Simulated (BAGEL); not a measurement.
# CHBFO+ (SMILES [O+]#CBF) at HF/6-31G(d) (density fitting with qzvpp-jkfit, spherical functions)

What is the vertical singlet–triplet gap of CHBFO+ at HF/6-31G* (density fitting with qzvpp-jkfit, spherical functions)? 

The calculation is run with BAGEL 1.2.2.

## (1) The structure to begin with

The species is CHBFO+ (5 atoms), meant as a singlet with charge +1. As SMILES, `[O+]#CBF`. Geometry: relaxed at GFN2-xTB.

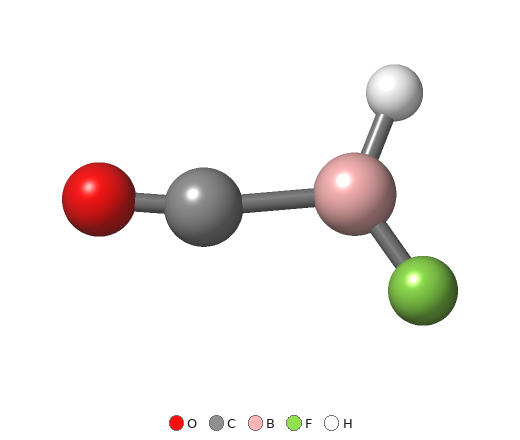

Viewed from a chosen angle; oxygen red, carbon grey, boron pink, fluorine green, hydrogen white.

## (2) The energy at HF/6-31G(d) (density fitting with qzvpp-jkfit, spherical functions)

calc.json reads:

```json
{ "bagel": [

{
  "title": "molecule",
  "basis": "6-31gs.json",
  "df_basis": "qzvpp-jkfit",
  "angstrom": "true",
  "geometry": [
    { "atom": "O", "xyz": [    0.493970,   -1.218080,    1.588380 ] },
    { "atom": "C", "xyz": [    0.146750,   -0.620160,    0.729320 ] },
    { "atom": "B", "xyz": [   -0.132910,    0.380610,   -0.483230 ] },
    { "atom": "F", "xyz": [   -1.214410,    0.281190,   -1.136490 ] },
    { "atom": "H", "xyz": [    0.706590,    1.176430,   -0.697970 ] }
  ]
},
{ "title": "hf", "charge": 1 },
{ "title": "print", "file": "orbitals.molden", "orbitals": "true" }

]}
```

The basis set 6-31G* is read from a file made from the Basis Set Exchange's data (not shown).

On the command line:

```bash
$ BAGEL_NUM_THREADS=1 BAGEL calc.json > calc.out
```

What it wrote:

```text
* using 1 threads per process

  ===============================================================
  ===============================================================

  *** Geometry ***

  { "atom" : "O", "xyz" : [      0.933468,     -2.301838,      3.001603 ] },
  { "atom" : "C", "xyz" : [      0.277317,     -1.171933,      1.378215 ] },
  { "atom" : "B", "xyz" : [     -0.251163,      0.719249,     -0.913172 ] },
  { "atom" : "F", "xyz" : [     -2.294902,      0.531372,     -2.147655 ] },
  { "atom" : "H", "xyz" : [      1.335262,      2.223131,     -1.318972 ] },

  Number of auxiliary basis functions:      322

  Since a DF basis is specified, we compute 2- and 3-index integrals:
    o Being stored without compression. Storage requirement is 0.009 GB

  Number of basis functions:       58
  Number of electrons      :       29

    * METHOD: MOLECULE                             0.10

  *** RHF ***

  === Nuclear Repulsion ===
    88.9641229461

      * DIIS with orbital gradients will be used.

  === RHF iteration (6-31gs.json) ===
      0       -236.93942964          0.03346052           0.02
      1       -237.02086805          0.02962661           0.02
      2       -237.17250500          0.00288439           0.02
      3       -237.17424101          0.00147224           0.02
      4       -237.17469689          0.00017191           0.02
      5       -237.17470912          0.00004833           0.02
      6       -237.17471042          0.00001991           0.02
      7       -237.17471070          0.00000827           0.02
      8       -237.17471076          0.00000340           0.02
      9       -237.17471077          0.00000112           0.02
     10       -237.17471078          0.00000064           0.02
     11       -237.17471078          0.00000014           0.02
     12       -237.17471078          0.00000006           0.02
     13       -237.17471078          0.00000003           0.02
     14       -237.17471078          0.00000001           0.02
    * SCF iteration converged.

    * Permanent dipole moment:
           (   -0.672913,    -0.127878,    -0.330589) a.u.

    * METHOD: HF                                   0.35

    * METHOD: PRINT                                0.01

  ===============================================================
```

It took 0.59 s on 1 thread of Arm Neoverse V1, shared host.

## (3) The triplet, same level

hf.json reads:

```json
{ "bagel": [

{
  "title": "molecule",
  "basis": "6-31gs.json",
  "df_basis": "qzvpp-jkfit",
  "angstrom": "true",
  "geometry": [
    { "atom": "O", "xyz": [    0.493970,   -1.218080,    1.588380 ] },
    { "atom": "C", "xyz": [    0.146750,   -0.620160,    0.729320 ] },
    { "atom": "B", "xyz": [   -0.132910,    0.380610,   -0.483230 ] },
    { "atom": "F", "xyz": [   -1.214410,    0.281190,   -1.136490 ] },
    { "atom": "H", "xyz": [    0.706590,    1.176430,   -0.697970 ] }
  ]
},
{
  "title": "uhf",
  "charge": 1,
  "nopen": 2
},
{
  "title": "print",
  "file": "orbitals.molden",
  "orbitals": "true"
}

]}
```

The basis set 6-31G* is read from a file made from the Basis Set Exchange's data (not shown).

On the command line:

```bash
$ BAGEL_NUM_THREADS=1 BAGEL hf.json > hf.out
```

What it wrote:

```text
* using 1 threads per process

  ===============================================================
  ===============================================================

  *** Geometry ***

  { "atom" : "O", "xyz" : [      0.933468,     -2.301838,      3.001603 ] },
  { "atom" : "C", "xyz" : [      0.277317,     -1.171933,      1.378215 ] },
  { "atom" : "B", "xyz" : [     -0.251163,      0.719249,     -0.913172 ] },
  { "atom" : "F", "xyz" : [     -2.294902,      0.531372,     -2.147655 ] },
  { "atom" : "H", "xyz" : [      1.335262,      2.223131,     -1.318972 ] },

  Number of auxiliary basis functions:      322

  Since a DF basis is specified, we compute 2- and 3-index integrals:
    o Being stored without compression. Storage requirement is 0.009 GB

  Number of basis functions:       58
  Number of electrons      :       29

    * METHOD: MOLECULE                             0.09

  *** Open-shell HF ***

  === Nuclear Repulsion ===
    88.9641229461

      * DIIS with orbital gradients will be used.

  === UHF iteration (6-31gs.json) ===
      0       -236.69366404          0.06271349           0.03
      1       -236.78108358          0.05762426           0.03
      2       -236.83804619          0.04731216           0.03
      3       -236.95103957          0.00366127           0.03
      4       -236.95448597          0.00252250           0.03
      5       -236.95649836          0.00180332           0.03
      6       -236.95804960          0.00120158           0.03
      7       -236.95939996          0.00059040           0.03
      8       -236.95974182          0.00031397           0.04
      9       -236.95984613          0.00022216           0.04
     10       -236.95988920          0.00014483           0.04
     11       -236.95992108          0.00009736           0.04
     12       -236.95993370          0.00007548           0.04
     13       -236.95994626          0.00003629           0.04
     14       -236.95995064          0.00002350           0.03
     15       -236.95995290          0.00001405           0.03
     16       -236.95995371          0.00001026           0.03
     17       -236.95995455          0.00000655           0.03
     18       -236.95995514          0.00000377           0.03
     19       -236.95995524          0.00000289           0.04
     20       -236.95995535          0.00000197           0.04
     21       -236.95995546          0.00000132           0.03
     22       -236.95995550          0.00000074           0.03
     23       -236.95995551          0.00000044           0.04
     24       -236.95995551          0.00000017           0.04
     25       -236.95995551          0.00000007           0.04
     26       -236.95995551          0.00000003           0.03
     27       -236.95995551          0.00000002           0.03
     28       -236.95995551          0.00000001           0.03
     29       -236.95995551          0.00000001           0.03
    * SCF iteration converged.

    * S^2 (UHF) is 2.0191

    * Permanent dipole moment:
           (   -1.060736,    -1.189479,     0.469861) a.u.

    * METHOD: UHF                                  1.14

    * METHOD: PRINT                                0.01

  ===============================================================
```

Run time: 1.4 s. Hardware: 1 thread of Arm Neoverse V1, shared host.

## (4) Summary of results

Level: HF/6-31G* (density fitting with qzvpp-jkfit, spherical functions).

```
                                        quantity          value
                           singlet: total energy  -237.17471 Eh
                            singlet: HOMO energy      -21.96 eV
                            singlet: LUMO energy       -6.43 eV
                          singlet: HOMO–LUMO gap       15.53 eV
                           triplet: total energy  -236.95996 Eh
                                   triplet: ⟨S²⟩          2.019
vertical energy of the triplet above the singlet       5.844 eV
```

**Reading.** At this shape the triplet lies 5.84 eV (564 kJ/mol) above the singlet.
